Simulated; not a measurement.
## C$_{7}$H$_{8}$: geometry relaxation

C$_{7}$H$_{8}$, computed with RKS LDA/def2-SVP.

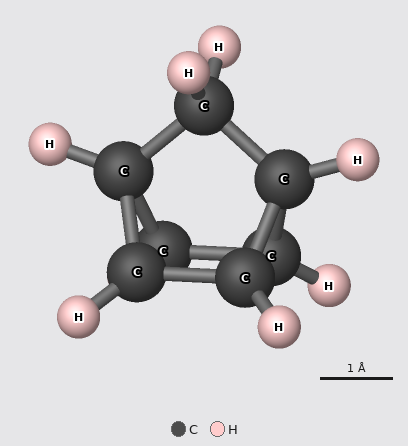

The structure as given in the input (ball-and-stick view, seen at a tilt). Bond lengths as drawn: C–C 1.52 to 1.55 Å and C–H 1.10 to 1.11 Å.

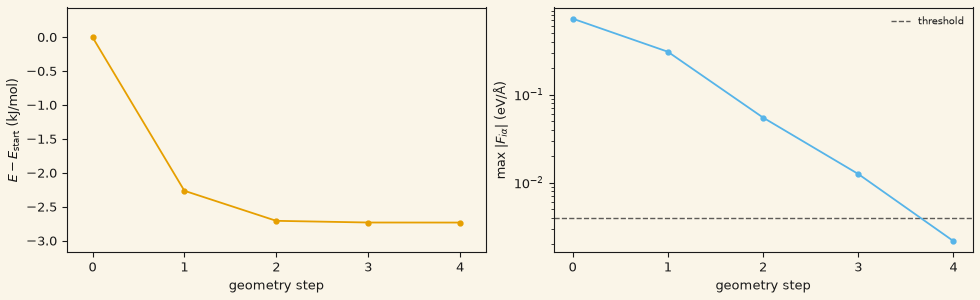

Progress of the relaxation, step by step (the first geometry is step 0 here and step 1 in the log).

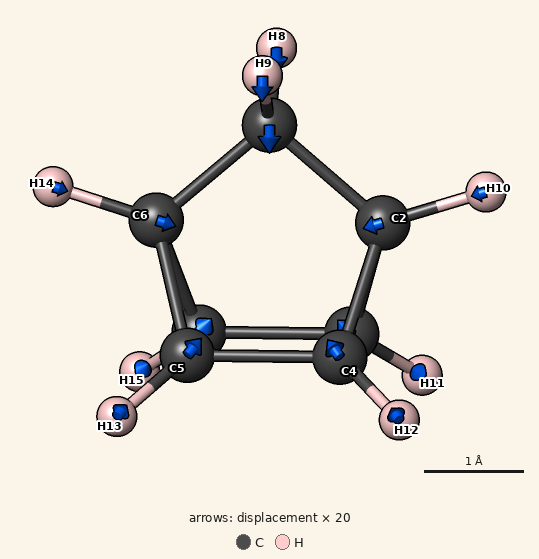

The starting structure with the displacements as blue arrows, magnified 20 times (ball-and-stick view, seen at a tilt). The two geometries are laid on each other by the best rigid fit. The largest move after the best rigid fit is that of C1, 0.015 Å. By element the largest moves are C 0.015 Å, H 0.014 Å. Among the contacts that change: C1–C2 1.518 → 1.503 Å, C3–C7 1.551 → 1.537 Å, C2–C3 1.521 → 1.508 Å. The energy falls by 2.73 kJ/mol in 4 geometry steps. The largest force component goes from 0.73 to 0.0022 eV/Å. (Atoms are counted from 1 in the order of the input.)

The input that produced these results follows, with the program's output.

### Input
```yaml
crystal:
  periodic: [false, false, false]
  atoms:
    - { symbol: C, position_ang: [1.43253538, -0.34088689, 0.50130711] }
    - { symbol: C, position_ang: [0.47969515, -1.12766937, -0.38095698] }
    - { symbol: C, position_ang: [-0.37521755, -0.18961527, -1.2199577] }
    - { symbol: C, position_ang: [-0.96501747, -0.85607126, 0.01124963] }
    - { symbol: C, position_ang: [-0.90884805, 0.4955127, 0.76983555] }
    - { symbol: C, position_ang: [0.5630906, 0.8796539, 0.74557321] }
    - { symbol: C, position_ang: [-0.319114, 1.16198049, -0.46139694] }
    - { symbol: H, position_ang: [2.37933558, -0.08692592, -0.02125693] }
    - { symbol: H, position_ang: [1.67869824, -0.87880876, 1.44154369] }
    - { symbol: H, position_ang: [0.74579875, -2.11484677, -0.78773031] }
    - { symbol: H, position_ang: [-0.61015325, -0.34155068, -2.28222374] }
    - { symbol: H, position_ang: [-1.74590215, -1.62479601, 0.08846721] }
    - { symbol: H, position_ang: [-1.64188624, 0.87788462, 1.49311581] }
    - { symbol: H, position_ang: [0.90518879, 1.7219197, 1.36553343] }
    - { symbol: H, position_ang: [-0.50627378, 2.16118953, -0.87761302] }
basis:
  gaussian: { orbitals: def2-SVP }
hamiltonian:
  xc: lda
relax:
  f_tol: 0.004
  max_steps: 150
```

Run as:
```bash
dft run input.yaml --threads 4 --pin off --max-ram 10240MiB --backend cpu --events-out ev --progress --plain --runs-dir out
```

### Log
```
The last accepted step is kept in [file] (removed where the run ends without a failure and the disk answers)
Engine: dft, x86_64-unknown-linux-gnu
Functional definition: SPW92
  exchange = slater_x
  correlation = pw_c
1570 factors; their error is unknown
mean field evaluation 1: about -7299.0390 eV, gradient 7.2e1 eV
mean field evaluation 2: about -7267.7323 eV, gradient 1.4e2 eV
mean field evaluation 4: about -7313.2919 eV, gradient 3.9e0 eV
mean field evaluation 8: about -7313.3307 eV, gradient 2.5e-1 eV
mean field evaluation 16: about -7313.2127 eV, gradient 5.6e-3 eV
mean field -7313.21274890 eV, -268.7556114484 hartree, gradient 1.8e-5 eV, S^2 0.000000; 0 other end points of the search recorded, 0 dependent functions left out
the calculation of the forces begins
reference -7313.21278017 eV, -268.7556125977 hartree; 25, 25 occupied and 113, 113 virtual orbitals, 1570 factors
relax step   1: F+E_penalty+E_count = -7313.21274890 eV  Δ(F+E_penalty+E_count) = +0.000e0 eV  max|allowed force component| = 7.330e-1 eV/Å  Δτ_max = 0.0000 Å  (31 SCF iters, accepted)
these checks for a lower state are left out or cut short: starts, cluster_reference, orbital_swaps, neighbouring_geometries, increment
1570 factors; their error is unknown
mean field -7313.23620987 eV, -268.7564736233 hartree, gradient 1.5e-5 eV, S^2 0.000000; 0 other end points of the search recorded, 0 dependent functions left out
the calculation of the forces begins
reference -7313.23624099 eV, -268.7564747668 hartree; 25, 25 occupied and 113, 113 virtual orbitals, 1570 factors
relax step   2: F+E_penalty+E_count = -7313.23620987 eV  Δ(F+E_penalty+E_count) = -2.346e-2 eV  max|allowed force component| = 3.080e-1 eV/Å  Δτ_max = 0.0104 Å  (29 SCF iters, accepted)
these checks for a lower state are left out or cut short: starts, cluster_reference, orbital_swaps, neighbouring_geometries, increment
1570 factors; their error is unknown
mean field evaluation 32: about -7313.2408 eV, gradient 5.5e-4 eV
mean field -7313.24079942 eV, -268.7566422860 hartree, gradient 1.5e-5 eV, S^2 0.000000; 0 other end points of the search recorded, 0 dependent functions left out
the calculation of the forces begins
reference -7313.24083041 eV, -268.7566434248 hartree; 25, 25 occupied and 113, 113 virtual orbitals, 1570 factors
relax step   3: F+E_penalty+E_count = -7313.24079942 eV  Δ(F+E_penalty+E_count) = -4.590e-3 eV  max|allowed force component| = 5.490e-2 eV/Å  Δτ_max = 0.0060 Å  (29 SCF iters, accepted)
these checks for a lower state are left out or cut short: starts, cluster_reference, orbital_swaps, neighbouring_geometries, increment
1570 factors; their error is unknown
mean field -7313.24105725 eV, -268.7566517613 hartree, gradient 1.5e-5 eV, S^2 0.000000; 0 other end points of the search recorded, 0 dependent functions left out
the calculation of the forces begins
reference -7313.24108825 eV, -268.7566529004 hartree; 25, 25 occupied and 113, 113 virtual orbitals, 1570 factors
relax step   4: F+E_penalty+E_count = -7313.24105725 eV  Δ(F+E_penalty+E_count) = -2.578e-4 eV  max|allowed force component| = 1.252e-2 eV/Å  Δτ_max = 0.0025 Å  (31 SCF iters, accepted)
these checks for a lower state are left out or cut short: starts, cluster_reference, orbital_swaps, neighbouring_geometries, increment
1570 factors; their error is unknown
mean field -7313.24106380 eV, -268.7566520020 hartree, gradient 1.5e-5 eV, S^2 0.000000; 0 other end points of the search recorded, 0 dependent functions left out
the calculation of the forces begins
reference -7313.24109480 eV, -268.7566531411 hartree; 25, 25 occupied and 113, 113 virtual orbitals, 1570 factors
relax step   5: F+E_penalty+E_count = -7313.24106380 eV  Δ(F+E_penalty+E_count) = -6.550e-6 eV  max|allowed force component| = 2.157e-3 eV/Å  Δτ_max = 0.0006 Å  (30 SCF iters, accepted)
1570 factors; their error is unknown
mean field evaluation 64: about -7313.3582 eV, gradient 2.8e-1 eV
mean field -7313.24106380 eV, -268.7566520020 hartree, gradient 1.5e-5 eV, S^2 0.000000; 1 other end points of the search recorded, 0 dependent functions left out
the calculation of the forces begins
reference -7313.24109480 eV, -268.7566531411 hartree; 25, 25 occupied and 113, 113 virtual orbitals, 1570 factors
Total energy: -7313.24109480 eV, -268.7566531411 hartree
Atom 0 at     1.418627    -0.337600     0.496480 Å, force    -0.002157     0.000510    -0.000749 eV/Å
Atom 1 at     0.477109    -1.117869    -0.376903 Å, force    -0.001419    -0.000902    -0.001160 eV/Å
Atom 2 at    -0.369917    -0.188142    -1.208593 Å, force     0.000501     0.000172     0.000196 eV/Å
Atom 3 at    -0.954643    -0.848921     0.012080 Å, force     0.000456     0.000036     0.000407 eV/Å
Atom 4 at    -0.899003     0.490437     0.763764 Å, force     0.000379    -0.000373     0.000077 eV/Å
Atom 5 at     0.559740     0.871266     0.739443 Å, force    -0.001333     0.001530     0.000244 eV/Å
Atom 6 at    -0.314283     1.151217    -0.456912 Å, force     0.000586    -0.000259    -0.000067 eV/Å
Atom 7 at     2.367490    -0.083293    -0.026880 Å, force     0.001929     0.000151    -0.000438 eV/Å
Atom 8 at     1.665524    -0.876564     1.438541 Å, force     0.001022    -0.000848     0.001462 eV/Å
Atom 9 at     0.743882    -2.107356    -0.784737 Å, force    -0.000423    -0.000098    -0.000280 eV/Å
Atom 10 at    -0.608119    -0.341687    -2.272392 Å, force     0.000230    -0.000234    -0.000092 eV/Å
Atom 11 at    -1.738148    -1.618691     0.086644 Å, force     0.000188    -0.000296     0.000029 eV/Å
Atom 12 at    -1.634524     0.875785     1.486606 Å, force     0.000209     0.000119     0.000262 eV/Å
Atom 13 at     0.902695     1.715600     1.360782 Å, force    -0.000413     0.000308    -0.000032 eV/Å
Atom 14 at    -0.504501     2.152788    -0.872432 Å, force     0.000245     0.000184     0.000140 eV/Å
Dipole moment:    -0.002486     0.000592    -0.000871 e Å
```

### Trajectory as extended XYZ (Å, eV, eV/Å), 5 frames, from step=1 to step=5
```
15
Properties=species:S:1:pos:R:3:forces:R:3 step=1 energy=-7313.21275
C     1.4325   -0.3409    0.5013   -0.6284   0.1493  -0.2196
C     0.4797   -1.1277   -0.3810   -0.2580   0.5987   0.2007
C    -0.3752   -0.1896   -1.2200    0.1199  -0.0065   0.7330
C    -0.9650   -0.8561    0.0112    0.5476   0.4761  -0.1587
C    -0.9088    0.4955    0.7698    0.5212  -0.1465  -0.5090
C     0.5631    0.8797    0.7456   -0.3023  -0.4657  -0.3963
C    -0.3191    1.1620   -0.4614    0.0949  -0.6285   0.3837
H     2.3793   -0.0869   -0.0213    0.0382   0.0237  -0.0453
H     1.6787   -0.8788    1.4415   -0.0099  -0.0305   0.0552
H     0.7458   -2.1148   -0.7877    0.0139  -0.0784  -0.0362
H    -0.6102   -0.3416   -2.2822   -0.0240  -0.0167  -0.0758
H    -1.7459   -1.6248    0.0885   -0.0586  -0.0564  -0.0030
H    -1.6419    0.8779    1.4931   -0.0547   0.0355   0.0484
H     0.9052    1.7219    1.3655    0.0202   0.0707   0.0474
H    -0.5063    2.1612   -0.8776   -0.0201   0.0749  -0.0245
15
Properties=species:S:1:pos:R:3:forces:R:3 step=2 energy=-7313.23621
C     1.4238   -0.3388    0.4983   -0.2429   0.0580  -0.0853
C     0.4786   -1.1221   -0.3785   -0.1276   0.2461   0.0726
C    -0.3715   -0.1886   -1.2133    0.0400  -0.0205   0.3080
C    -0.9586   -0.8521    0.0123    0.2282   0.1930  -0.0865
C    -0.9027    0.4922    0.7667    0.2189  -0.0411  -0.2175
C     0.5615    0.8748    0.7422   -0.1452  -0.1815  -0.1676
C    -0.3156    1.1556   -0.4590    0.0297  -0.2543   0.1767
H     2.3709   -0.0837   -0.0263    0.0204   0.0019  -0.0049
H     1.6684   -0.8776    1.4402    0.0104  -0.0093   0.0157
H     0.7449   -2.1111   -0.7863    0.0044  -0.0185  -0.0080
H    -0.6084   -0.3414   -2.2769   -0.0077  -0.0058  -0.0176
H    -1.7413   -1.6217    0.0881   -0.0144  -0.0135  -0.0034
H    -1.6375    0.8763    1.4900   -0.0134   0.0108   0.0102
H     0.9040    1.7187    1.3631    0.0059   0.0162   0.0114
H    -0.5046    2.1565   -0.8751   -0.0067   0.0185  -0.0039
15
Properties=species:S:1:pos:R:3:forces:R:3 step=3 energy=-7313.24080
C     1.4185   -0.3376    0.4964    0.0269  -0.0064   0.0094
C     0.4770   -1.1178   -0.3769    0.0038   0.0031   0.0032
C    -0.3710   -0.1889   -1.2084    0.0271   0.0492  -0.0039
C    -0.9550   -0.8488    0.0108   -0.0002   0.0181   0.0534
C    -0.8994    0.4915    0.7630   -0.0033  -0.0549   0.0124
C     0.5596    0.8713    0.7394    0.0034  -0.0046  -0.0010
C    -0.3153    1.1515   -0.4562    0.0242  -0.0239  -0.0449
H     2.3697   -0.0844   -0.0250   -0.0264   0.0040  -0.0054
H     1.6686   -0.8767    1.4385   -0.0232   0.0077  -0.0119
H     0.7449   -2.1068   -0.7839   -0.0025  -0.0134  -0.0084
H    -0.6100   -0.3428   -2.2713   -0.0009  -0.0009  -0.0222
H    -1.7384   -1.6179    0.0844   -0.0143  -0.0161   0.0057
H    -1.6347    0.8773    1.4848   -0.0135   0.0043   0.0171
H     0.9037    1.7146    1.3607   -0.0014   0.0142   0.0072
H    -0.5063    2.1525   -0.8709    0.0000   0.0195  -0.0108
15
Properties=species:S:1:pos:R:3:forces:R:3 step=4 energy=-7313.24106
C     1.4183   -0.3375    0.4964    0.0125  -0.0030   0.0044
C     0.4770   -1.1180   -0.3770   -0.0007   0.0057   0.0027
C    -0.3700   -0.1881   -1.2087    0.0010   0.0000   0.0038
C    -0.9548   -0.8489    0.0120    0.0030   0.0023  -0.0006
C    -0.8991    0.4905    0.7637    0.0029  -0.0009  -0.0024
C     0.5596    0.8714    0.7395   -0.0012  -0.0052  -0.0035
C    -0.3144    1.1513   -0.4570    0.0008  -0.0032   0.0019
H     2.3678   -0.0836   -0.0264   -0.0059   0.0011  -0.0016
H     1.6661   -0.8765    1.4384   -0.0055   0.0016  -0.0024
H     0.7441   -2.1074   -0.7846   -0.0015  -0.0016  -0.0016
H    -0.6083   -0.3417   -2.2724   -0.0004  -0.0001  -0.0022
H    -1.7382   -1.6187    0.0865   -0.0017  -0.0015   0.0003
H    -1.6346    0.8759    1.4865   -0.0016   0.0006   0.0015
H     0.9030    1.7155    1.3609   -0.0013   0.0023   0.0006
H    -0.5046    2.1528   -0.8724   -0.0003   0.0020  -0.0010
15
Properties=species:S:1:pos:R:3:forces:R:3 step=5 energy=-7313.24106
C     1.4186   -0.3376    0.4965   -0.0022   0.0005  -0.0007
C     0.4771   -1.1179   -0.3769   -0.0014  -0.0009  -0.0012
C    -0.3699   -0.1881   -1.2086    0.0005   0.0002   0.0002
C    -0.9546   -0.8489    0.0121    0.0005   0.0000   0.0004
C    -0.8990    0.4904    0.7638    0.0004  -0.0004   0.0001
C     0.5597    0.8713    0.7394   -0.0013   0.0015   0.0002
C    -0.3143    1.1512   -0.4569    0.0006  -0.0003  -0.0001
H     2.3675   -0.0833   -0.0269    0.0019   0.0002  -0.0004
H     1.6655   -0.8766    1.4385    0.0010  -0.0008   0.0015
H     0.7439   -2.1074   -0.7847   -0.0004  -0.0001  -0.0003
H    -0.6081   -0.3417   -2.2724    0.0002  -0.0002  -0.0001
H    -1.7381   -1.6187    0.0866    0.0002  -0.0003   0.0000
H    -1.6345    0.8758    1.4866    0.0002   0.0001   0.0003
H     0.9027    1.7156    1.3608   -0.0004   0.0003   0.0000
H    -0.5045    2.1528   -0.8724    0.0002   0.0002   0.0001
```

### Key numbers

```csv
quantity,value
outcome,converged
total energy,−7313.2411 eV
SCF solution under orbital rotations,stable
largest force (length of the vector) at the end,0.002 eV/Å
hardware,"4 threads of AMD EPYC (Zen 3), 189 GiB of memory available, shared host"
wall time,12 s (CPU time 41 s)
peak memory,0.2 GiB
```
